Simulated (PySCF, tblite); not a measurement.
**C₆H₁₀BClS: geometry, infrared bands and NMR shifts**

Wanted: the infrared bands and NMR shifts of C₆H₁₀BClS (`CSCB[C@H]1C/C1=C\Cl`), by calculation.

The runs use tblite 0.8.0 and PySCF 2.14.0, with density-fitted response routines of our own; the level of theory stands in each step. All values are computed, except where a source is named. Atoms are numbered from 0 throughout.

### Step 1. Starting geometry

19 atoms, charge 0, multiplicity 1; geometry from: force field or distance geometry start.

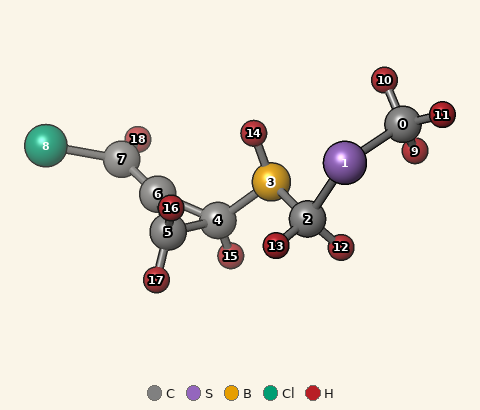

As it starts; carbon grey, sulfur purple, boron amber, chlorine teal, hydrogen red, atoms numbered; sticks join atoms by distance.

### Step 2. Geometry optimisation with GFN2-xTB

The job: settings as JSON, then the geometry in Å.

```
{"job": {"kind": "relax", "xc": "GFN2-xTB", "basis": "xTB"}, "charge": 0, "multiplicity": 1}
C      3.517200     1.023000    -0.161000
S      2.639800    -0.186000     0.864000
C      1.340200    -1.006700    -0.068800
B      0.241200     0.142500    -0.399300
C     -1.203400    -0.457000    -0.772100
C     -1.819300    -1.128300     0.447900
C     -2.415300     0.079100    -0.149800
C     -3.363300     1.040400    -0.175400
Cl    -4.659400     1.060400     1.027300
H      3.328600     0.829500    -1.231800
H      3.108400     2.046800     0.055200
H      4.597500     1.024900     0.092600
H      1.742100    -1.370200    -1.018800
H      0.889800    -1.815200     0.519300
H      0.172000     0.971800     0.481700
H     -1.316000    -0.909200    -1.750000
H     -1.298500    -0.999700     1.432200
H     -2.147900    -2.149600     0.230800
H     -3.363400     1.812700    -0.943900
```

The run is started by

```bash
$ OMP_NUM_THREADS=1 python probes_run.py task.json out
```

The driver reads the jobs from task.json and runs them one after another.

The program printed:

```text
step      E/eV     max force
  0    -730.62502    3.125
  1    -731.00278    2.812
  2    -731.28754    1.149
  3    -731.39013    0.804
  4    -731.46039    0.506
  5    -731.48157    0.327
  6    -731.50932    0.395
  7    -731.52895    0.475
  8    -731.55329    0.409
  9    -731.57080    0.423
 10    -731.58873    0.322
 11    -731.60457    0.317
 12    -731.61763    0.271
 13    -731.62804    0.280
 14    -731.63714    0.228
 15    -731.64622    0.266
 16    -731.65556    0.251
 17    -731.66288    0.185
 18    -731.66798    0.184
 19    -731.67228    0.158
 20    -731.67704    0.206
 21    -731.68302    0.218
 22    -731.68932    0.206
 23    -731.69441    0.200
 24    -731.69840    0.197
 25    -731.70229    0.154
 26    -731.70644    0.176
 27    -731.71046    0.167
 28    -731.71380    0.182
 29    -731.71661    0.150
 30    -731.71934    0.097
 31    -731.72211    0.104
 32    -731.72502    0.151
 33    -731.72815    0.170
 34    -731.73136    0.143
 35    -731.73443    0.123
 36    -731.73729    0.115
 37    -731.74008    0.186
 38    -731.74301    0.195
 39    -731.74603    0.125
 40    -731.74870    0.126
 41    -731.75095    0.115
 42    -731.75326    0.172
 43    -731.75599    0.174
 44    -731.75880    0.121
 45    -731.76082    0.122
 46    -731.76281    0.108
 47    -731.76463    0.115
 48    -731.76749    0.106
 49    -731.77020    0.137
 50    -731.77390    0.168
 51    -731.77748    0.153
 52    -731.78183    0.132
 53    -731.78653    0.173
 54    -731.79270    0.257
 55    -731.79840    0.205
 56    -731.80475    0.165
 57    -731.80833    0.170
 58    -731.81231    0.136
 59    -731.81556    0.136
 60    -731.81874    0.107
 61    -731.82113    0.100
 62    -731.82307    0.119
 63    -731.82475    0.097
 64    -731.82606    0.082
 65    -731.82722    0.069
 66    -731.82797    0.089
 67    -731.82895    0.090
 68    -731.82969    0.053
 69    -731.83020    0.055
 70    -731.83071    0.067
 71    -731.83157    0.097
 72    -731.83277    0.122
 73    -731.83415    0.102
 74    -731.83542    0.084
 75    -731.83655    0.087
 76    -731.83765    0.109
 77    -731.83878    0.117
 78    -731.83972    0.081
 79    -731.84040    0.082
 80    -731.84096    0.066
 81    -731.84154    0.074
 82    -731.84217    0.082
 83    -731.84286    0.058
 84    -731.84366    0.080
 85    -731.84467    0.095
 86    -731.84591    0.091
 87    -731.84715    0.078
 88    -731.84817    0.083
 89    -731.84895    0.102
 90    -731.84993    0.102
 91    -731.85142    0.111
 92    -731.85336    0.096
 93    -731.85507    0.076
 94    -731.85628    0.069
 95    -731.85714    0.067
 96    -731.85809    0.070
 97    -731.85916    0.076
 98    -731.86057    0.101
 99    -731.86213    0.093
100    -731.86319    0.074
101    -731.86413    0.082
102    -731.86542    0.121
103    -731.86691    0.122
104    -731.86792    0.107
105    -731.86882    0.101
106    -731.86940    0.046
107    -731.86985    0.054
108    -731.87033    0.081
109    -731.87097    0.072
110    -731.87173    0.066
111    -731.87256    0.055
112    -731.87309    0.050
113    -731.87361    0.050
114    -731.87420    0.056
115    -731.87478    0.054
116    -731.87522    0.044
117    -731.87553    0.039
118    -731.87585    0.040
119    -731.87630    0.051
120    -731.87690    0.053
121    -731.87753    0.060
122    -731.87822    0.056
123    -731.87903    0.071
124    -731.88001    0.079
125    -731.88106    0.086
126    -731.88217    0.089
127    -731.88321    0.074
128    -731.88399    0.099
129    -731.88482    0.110
130    -731.88548    0.048
131    -731.88591    0.033
132    -731.88625    0.039
133    -731.88660    0.045
134    -731.88699    0.042
135    -731.88744    0.040
136    -731.88792    0.048
137    -731.88836    0.090
138    -731.88883    0.054
139    -731.88927    0.033
140    -731.88960    0.040
141    -731.88979    0.048
142    -731.89010    0.042
143    -731.89034    0.033
144    -731.89052    0.028
145    -731.89063    0.021
146    -731.89071    0.033
147    -731.89077    0.021
148    -731.89084    0.016
149    -731.89089    0.013
150    -731.89092    0.015
151    -731.89098    0.019
152    -731.89107    0.022
153    -731.89123    0.036
154    -731.89146    0.054
155    -731.89172    0.051
156    -731.89193    0.028
157    -731.89206    0.020
158    -731.89216    0.016
159    -731.89226    0.025
160    -731.89235    0.022
161    -731.89242    0.013
162    -731.89246    0.012
163    -731.89248    0.011
164    -731.89251    0.013
165    -731.89255    0.017
166    -731.89263    0.023
167    -731.89274    0.027
168    -731.89288    0.036
169    -731.89304    0.035
170    -731.89321    0.044
171    -731.89341    0.044
172    -731.89364    0.035
173    -731.89384    0.033
174    -731.89399    0.027
175    -731.89411    0.025
176    -731.89422    0.032
177    -731.89435    0.043
178    -731.89452    0.040
179    -731.89471    0.027
180    -731.89493    0.039
181    -731.89520    0.044
182    -731.89547    0.056
183    -731.89596    0.054
184    -731.89662    0.052
185    -731.89746    0.074
186    -731.89738    0.135
187    -731.89852    0.104
188    -731.89912    0.073
189    -731.89998    0.055
190    -731.89919    0.212
191    -731.90127    0.062
192    -731.90182    0.049
193    -731.90325    0.140
194    -731.90429    0.082
195    -731.90514    0.062
196    -731.90673    0.117
197    -731.90719    0.117
198    -731.90839    0.040
199    -731.90876    0.076
200    -731.90911    0.056
201    -731.90984    0.100
202    -731.91025    0.112
203    -731.91125    0.063
204    -731.91229    0.157
205    -731.91325    0.107
206    -731.91416    0.098
207    -731.91242    0.265
208    -731.91609    0.115
209    -731.91685    0.095
210    -731.91839    0.126
211    -731.91948    0.119
212    -731.92087    0.150
213    -731.92270    0.124
214    -731.92403    0.093
215    -731.92554    0.100
216    -731.92652    0.105
217    -731.92722    0.105
218    -731.92803    0.128
219    -731.92855    0.074
220    -731.92917    0.055
221    -731.92988    0.072
222    -731.93054    0.091
223    -731.93086    0.111
224    -731.93176    0.056
225    -731.93280    0.062
226    -731.93358    0.277
227    -731.93592    0.060
228    -731.93848    0.100
229    -731.93513    0.485
230    -731.94153    0.117
231    -731.94332    0.122
232    -731.94688    0.389
233    -731.95112    0.220
234    -731.95745    0.220
235    -731.96260    0.321
236    -731.96774    0.325
237    -731.97626    0.342
238    -731.99461    0.435
239    -732.01391    0.533
240    -731.97273    1.250
241    -731.97895    0.979
242    -732.00948    0.569
243    -732.04122    0.371
244    -732.04672    0.377
245    -732.05935    0.206
246    -732.06422    0.171
247    -732.07095    0.235
248    -732.07672    0.184
249    -732.07907    0.154
250    -732.08136    0.120
251    -732.08326    0.075
252    -732.08411    0.082
253    -732.08479    0.076
254    -732.08546    0.052
255    -732.08610    0.052
256    -732.08672    0.048
257    -732.08722    0.058
258    -732.08775    0.053
259    -732.08823    0.033
260    -732.08857    0.037
261    -732.08877    0.035
262    -732.08892    0.036
263    -732.08906    0.026
264    -732.08920    0.027
265    -732.08934    0.032
266    -732.08947    0.036
267    -732.08960    0.041
268    -732.08976    0.034
269    -732.08997    0.034
270    -732.09023    0.039
271    -732.09048    0.039
272    -732.09071    0.044
273    -732.09095    0.042
274    -732.09122    0.039
275    -732.09160    0.051
276    -732.09200    0.072
277    -732.09266    0.067
278    -732.09338    0.055
279    -732.09420    0.064
280    -732.09453    0.103
281    -732.09512    0.052
282    -732.09555    0.052
283    -732.09610    0.061
284    -732.09645    0.065
285    -732.09678    0.074
286    -732.09714    0.044
287    -732.09747    0.046
288    -732.09805    0.059
289    -732.09827    0.041
290    -732.09853    0.039
291    -732.09874    0.032
292    -732.09891    0.022
293    -732.09899    0.022
294    -732.09906    0.016
295    -732.09910    0.011
296    -732.09913    0.009
```

It took 9.9 s on 1 thread of Intel Xeon at 2.50GHz, shared host; peak memory 0.18 GiB.

Step by step: (not every step is listed)

| step | energy from step 0 (eV) | largest force (eV/Å) |
| --- | --- | --- |
| 0 | 0.0000 | 3.1247 |
| 1 | -0.3778 | 2.8116 |
| 2 | -0.6625 | 1.1487 |
| 3 | -0.7651 | 0.8036 |
| 4 | -0.8354 | 0.5063 |
| 5 | -0.8566 | 0.3272 |
| 6 | -0.8843 | 0.3954 |
| 7 | -0.9039 | 0.4753 |
| 8 | -0.9283 | 0.4093 |
| 36 | -1.1123 | 0.1154 |
| 64 | -1.2010 | 0.0821 |
| 92 | -1.2283 | 0.0963 |
| 120 | -1.2519 | 0.0534 |
| 148 | -1.2658 | 0.0161 |
| 176 | -1.2692 | 0.0316 |
| 204 | -1.2873 | 0.1568 |
| 232 | -1.3219 | 0.3894 |
| 260 | -1.4636 | 0.0373 |
| 288 | -1.4730 | 0.0589 |
| 291 | -1.4737 | 0.0318 |
| 292 | -1.4739 | 0.0224 |
| 293 | -1.4740 | 0.0218 |
| 294 | -1.4740 | 0.0155 |
| 295 | -1.4741 | 0.0114 |
| 296 | -1.4741 | 0.0094 |

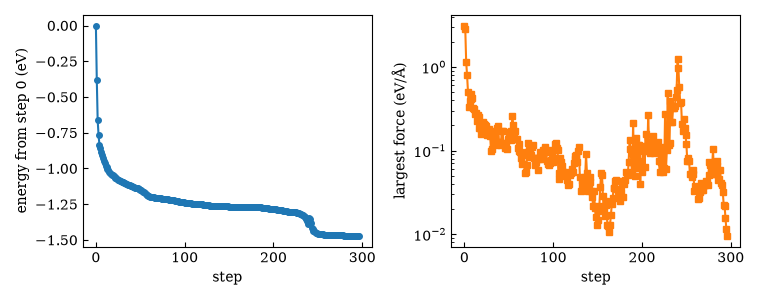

Energy and largest force along the relaxation.

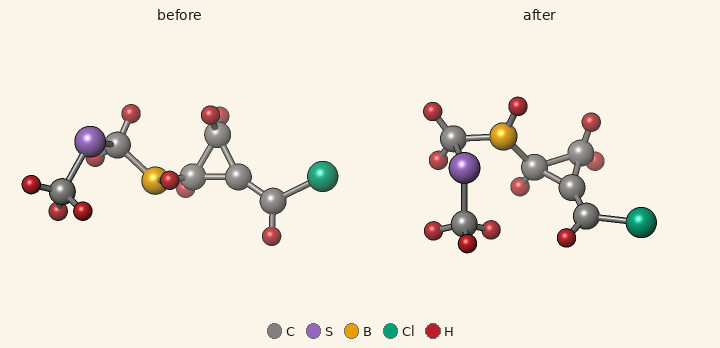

Before and after, at one scale.

Close pairs (by a distance rule), those that changed most:

| bond | before (Å) | after (Å) | change (Å) |
| --- | --- | --- | --- |
| S1–B3 | 2.731 | 2.055 | -0.676 |
| C2–B3 | 1.624 | 1.563 | -0.061 |
| C6–C7 | 1.350 | 1.305 | -0.045 |
| C5–H16 | 1.121 | 1.081 | -0.040 |
| C0–H10 | 1.123 | 1.084 | -0.039 |
| S1–C2 | 1.798 | 1.837 | +0.039 |
| B3–H14 | 1.212 | 1.173 | -0.038 |
| C7–Cl8 | 1.768 | 1.743 | -0.025 |

The next job starts from the end point, and lists it.

### Step 3. Vibrational analysis with GFN2-xTB

The job: settings as JSON, then the geometry in Å.

```
{"job": {"kind": "ir", "xc": "GFN2-xTB", "basis": "xTB"}, "charge": 0, "multiplicity": 1}
C      1.790851     1.205912    -0.931753
S      2.022844     0.325482     0.646593
C      1.897946    -1.431288     0.125684
B      0.498458    -1.051276     0.709915
C     -0.710150    -0.722567    -0.258172
C     -2.144612    -0.966359     0.204959
C     -1.632682     0.388890     0.040243
C     -1.823877     1.677726     0.118670
Cl    -3.346512     2.357023     0.626603
H      2.532006     0.859103    -1.645837
H      0.784519     1.048241    -1.303184
H      1.950702     2.259083    -0.722599
H      2.087497    -1.517336    -0.937710
H      2.608159    -2.016585     0.697384
H      0.278956    -1.268844     1.841919
H     -0.554207    -0.896184    -1.321549
H     -2.293528    -1.335698     1.209473
H     -2.869070    -1.336534    -0.507376
H     -1.087105     2.430463    -0.113156
```

The program printed:

```text
mode    cm-1     km/mol
  1      43.9      0.47
  2      60.1      1.14
  3     114.2      1.53
  4     134.7      0.71
  5     153.7      0.37
  6     173.3      2.07
  7     205.6      3.63
  8     255.4     18.75
  9     289.5      1.64
 10     325.8      4.04
 11     338.9      6.76
 12     411.8     27.65
 13     496.8      7.14
 14     664.4      0.76
 15     710.0      1.60
 16     721.2     13.54
 17     732.1     17.27
 18     742.9     11.99
 19     812.4     63.61
 20     858.6     31.48
 21     864.7      8.19
 22     911.0      0.96
 23     938.1      6.92
 24     960.6      8.20
 25     999.9     16.18
 26    1007.2      8.43
 27    1016.8     14.93
 28    1036.2      2.85
 29    1057.6     16.36
 30    1063.5     13.32
 31    1105.9      1.07
 32    1136.6     58.20
 33    1170.7     44.64
 34    1221.9     24.42
 35    1290.9    109.84
 36    1311.4      0.99
 37    1430.6      4.24
 38    1432.1      2.50
 39    1441.8      7.46
 40    1450.3      7.44
 41    1858.2      5.20
 42    2621.3     95.71
 43    2974.5     51.81
 44    3035.1      4.95
 45    3045.1     20.33
 46    3055.5      5.09
 47    3056.8     15.08
 48    3062.4      3.86
 49    3063.8     21.05
 50    3065.4     15.56
 51    3076.6     17.13
```

Run time: 2.8 s. Hardware: 1 thread of Intel Xeon at 2.50GHz, shared host; peak memory 0.18 GiB.

The strongest bands and the atoms that carry them (share of the mass-weighted mode):

| cm⁻¹ | km/mol | atoms |
| --- | --- | --- |
| 412 | 27.6 | B3 29 %, C5 14 %, C6 11 % |
| 812 | 63.6 | H14 42 %, B3 16 %, H17 13 % |
| 859 | 31.5 | C7 25 %, C4 20 %, C5 12 % |
| 1137 | 58.2 | B3 35 %, C2 13 %, H14 12 % |
| 1171 | 44.6 | H15 38 %, H18 14 %, C4 13 %, B3 11 % |
| 1291 | 109.8 | C4 39 %, H15 27 % |
| 2621 | 95.7 | H14 92 % |
| 2974 | 51.8 | H15 92 % |

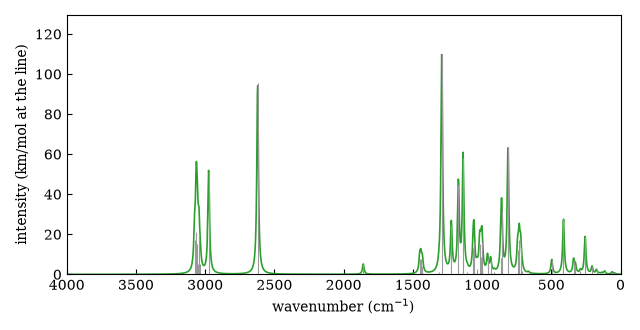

The infrared spectrum from these modes, unscaled. Lines are broadened to a width of 14 cm⁻¹ (Lorentzian).

[end of part 1 of 2]
